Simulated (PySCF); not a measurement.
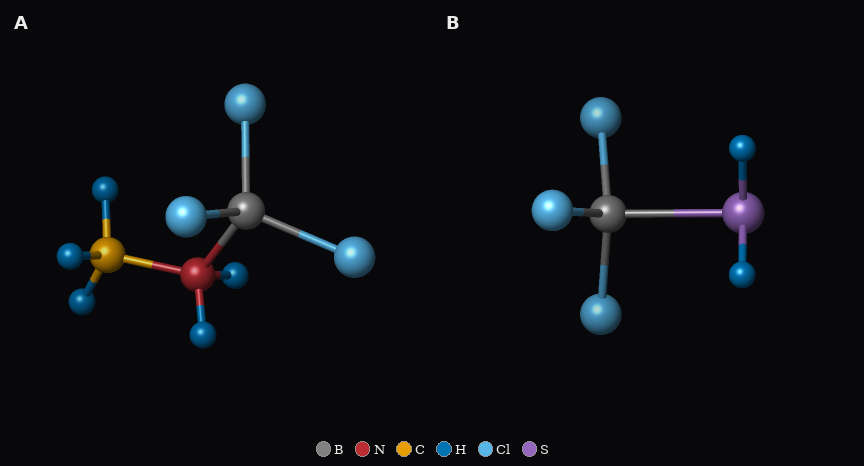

Two related species, optimised with PBE0-D3(BJ)/def2-SVP; properties computed with PySCF 2.14.0. Both: charge 0, singlet.

Identify both.

A is B(NH2Me)Cl3, B is B(H2S)Cl3.

Compare them. With PBE0/pcSseg-1: dipole moment (D), HOMO–LUMO gap (eV), HOMO energy (Kohn–Sham orbital) (eV), shielding of B (ppm), Hirshfeld charge of B (e), IAO charge of B (e). With ωB97X-D/def2-SVPD: lowest vertical singlet excitation (eV), mean static polarisability (bohr³). With PBE0-D3(BJ)/def2-SVP: mean B–Cl length (Å).

```json
{"quantity": "dipole moment (D)", "A": "6.78", "B": "4.88"}
{"quantity": "HOMO–LUMO gap (eV)", "A": "8.15", "B": "7.67"}
{"quantity": "HOMO energy (Kohn–Sham orbital) (eV)", "A": "−8.06", "B": "−8.46"}
{"quantity": "shielding of B (ppm)", "A": "94.4", "B": "84.0"}
{"quantity": "Hirshfeld charge of B (e)", "A": "0.11", "B": "0.09"}
{"quantity": "IAO charge of B (e)", "A": "0.07", "B": "−0.02"}
{"quantity": "lowest vertical singlet excitation (eV)", "A": "7.42", "B": "6.73"}
{"quantity": "mean static polarisability (bohr³)", "A": "77.1", "B": "78.5"}
{"quantity": "mean B–Cl length (Å)", "A": "1.831", "B": "1.801"}
```

Each is one conformer, and no frequency run is at hand to confirm it as a minimum.

Wall times with 7 to 11 atoms in the input: PBE0/pcSseg-1 NMR shielding (2 runs), 9.4 to 46 s each; TDDFT wB97X-D/def2-SVPD (2 runs), 13 to 73 s each; PBE0-D3(BJ)/def2-SVP geometry optimisation (2 runs), 22 to 80 s each. They ran on one thread of AMD EPYC or Arm Neoverse V2. Each time covers all that its run computed. The hosts were shared with other jobs.
